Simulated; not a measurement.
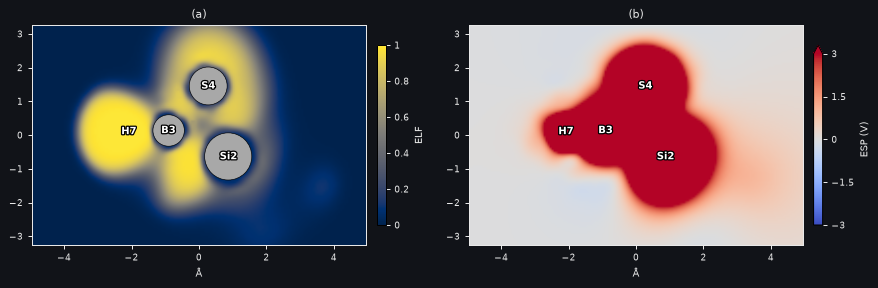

The picture shows: BH3SSeSi (SMILES [SeH][SiH]1BS1). (a) ELF; (b) electrostatic potential on the plane of atoms Si2, B3 and S4. Grey discs cover the atomic cores in the ELF map.

Geometry: PBE0-D4/def2-TZVP.

Method: RKS PBE0-D4/def2-TZVPP.

```yaml
atoms:
  - { symbol: Se, position_ang: [-1.4187, 1.3266, -1.0830] }
  - { symbol: Si, position_ang: [0.3080, 0.2555, -0.0881] }
  - { symbol: B, position_ang: [0.0839, -0.8891, 1.4448] }
  - { symbol: S, position_ang: [0.2656, -1.9138, 0.0172] }
  - { symbol: H, position_ang: [-0.6878, 1.5006, -2.3461] }
  - { symbol: H, position_ang: [1.6014, 0.7754, -0.5830] }
  - { symbol: H, position_ang: [-0.0911, -1.1233, 2.5925] }
```

> What does the map show?

The plane passes through Si, B, S and H nuclei.
B–S (1.77 Å): the ELF peaks at about 0.85 between the atoms, as expected for a covalent bond.
Si–B (1.93 Å): the ELF peaks at about 0.90 between the atoms (a covalent bond).
Si–S (2.17 Å): the ELF peaks at about 0.80 between the atoms (localised, covalent bonding).
B–H (1.18 Å): the ELF climbs to about 1 towards the hydrogen, as it does in any bond to H; a covalent bond by its length.
The ELF also peaks beside S4, away from the bonds: lone-pair regions.
The potential has no marked negative region in this plane.

Timing: the PBE0-D4/def2-TZVPP single point behind this (7 atoms in its input) took 4.2 s (wall time) on 2 threads of Arm Neoverse V2. The command was `dft run in.yaml --threads 2 --pin off --events-out ev --progress --plain --max-ram 4352MiB`. The host was shared with other jobs. The program was a development build.
